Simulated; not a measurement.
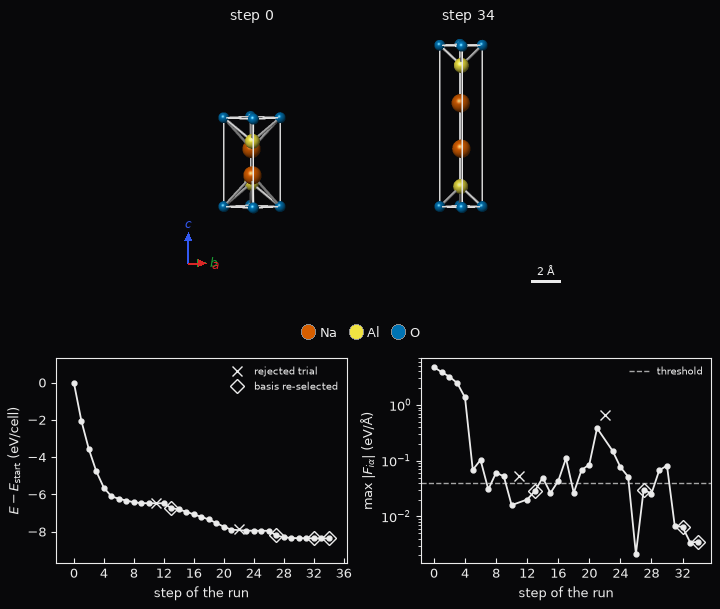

First and last geometry of a relaxation of crystalline Na2Al2O (a generated structure, set up in P-3m1) (coarse preliminary run), with the history of the run. The picture is a ball-and-stick view of the cell of the calculation, seen from a free direction.

The calculation used an electronic-structure code, DFT PBE, scalar-relativistic, plane waves, PAW.

The input:
```yaml
crystal:
  lattice:
    - [4.00145907, 0.0, 0.0]
    - [-2.00072954, 3.46536521, 0.0]
    - [0.0, 0.0, 6.31326479]
  atoms:
    - { symbol: Na, position: [0.66666667, 0.33333333, 0.35646817] }
    - { symbol: Na, position: [0.33333333, 0.66666667, 0.64353183] }
    - { symbol: Al, position: [0.66666667, 0.33333333, 0.73937285] }
    - { symbol: Al, position: [0.33333333, 0.66666667, 0.26062715] }
    - { symbol: O, position: [0.0, 0.0, 0.0] }
basis:
  ecutwfc: 420
kpoints:
  mp_grid: { grid: [6, 6, 4] }
hamiltonian:
  xc: pbe
scf:
  occupations: { method: gaussian, width: 0.1 }
  lower_state_search: "off"
output:
  forces: true
  stress: true
  eigenvalues: true
relax:
  adjacent_minimum: "off"
  f_tol: 0.04
  max_steps: 70
  cell: { stress_tol: 0.4 }
```

Run as
```bash
dft run input.yaml --threads 1 --pin off --max-ram 2560MiB --backend cpu --events-out ev --progress --plain --runs-dir out
```

What do the curves and the structures tell?

Answer. It converged. The largest moves relative to the cell, 1.58 Å, are those of Al3 and Al4. Al3 goes along +c. Largest moves by element: Al 1.58 Å, Na 0.05 Å. O stays in place. The volume changes by +2.9 %, with a = b 4.001 → 3.012 Å (−24.7 %), c 6.313 → 11.464 Å (+81.6 %). Some distances before and after: Na1–Al3 2.417 → 5.921 Å, Na1–O5 3.225 → 4.486 Å, Na1–Na1 4.001 → 3.012 Å, Na1–Al4 2.388 → 3.234 Å. The space group stays P-3m1 (No. 164). Over 28 accepted moves (34 points after the start) the energy falls by 8.357 eV per cell of the calculation. Largest force component: 4.8 eV/Å at the start, 0.0035 eV/Å at the end. The pressure goes from 16.86 to 0.02 GPa. The line search rejected the trial steps at points 11, 22 of the run, counted from 0. The SCF was repeated 4 times at an unchanged geometry on a basis and grid sized afresh for the cell, which shifted the energy by 0.257 eV per cell of the calculation at most.

```tsv
step	E − E(0), meV/atom	largest force component, eV/Å	pressure, GPa	volume, Å³/atom	note
0	0.00	4.7945	16.86	17.509	
1	-409.10	3.8895	10.66	18.092	
2	-714.07	3.2290	6.31	18.621	
3	-953.11	2.4751	3.34	19.016	
4	-1127.29	1.3653	1.78	19.266	
5	-1219.79	0.0687	1.31	19.601	
6	-1245.64	0.1035	1.24	19.710	
7	-1265.52	0.0305	0.30	20.068	
8	-1283.05	0.0610	0.17	19.994	
9	-1292.63	0.0525	-0.28	19.775	
10	-1294.00	0.0160	0.15	19.470	
11	-1293.88	0.0536	-0.38	19.595	rejected
13	-1345.62	0.0287	2.39	19.440	same geometry, new basis
14	-1360.60	0.0499	2.73	19.279	
15	-1385.11	0.0264	2.31	19.649	
16	-1413.37	0.0432	1.35	19.996	
18	-1467.65	0.0265	0.34	20.018	
19	-1505.72	0.0680	0.35	19.378	
20	-1546.01	0.0855	-0.20	18.560	
21	-1576.95	0.3844	-0.39	17.362	
23	-1588.25	0.1505	1.24	16.736	
24	-1588.78	0.0772	-0.84	17.281	
25	-1589.61	0.0518	-0.04	16.951	
26	-1589.71	0.0021	0.01	17.002	
28	-1657.96	0.0257	1.37	17.460	
29	-1666.97	0.0673	0.46	17.802	
30	-1668.86	0.0819	0.07	17.852	
31	-1668.94	0.0068	0.00	17.941	
33	-1671.30	0.0034	0.02	18.015	
34	-1671.38	0.0035	0.02	18.015	same geometry, new basis
```

Cost: the PBE cell relaxation behind this (5 atoms in its input) took 96 s on one thread of Arm Neoverse V1, with a peak memory of 0.36 GiB. The host was shared, and the program was a development build.
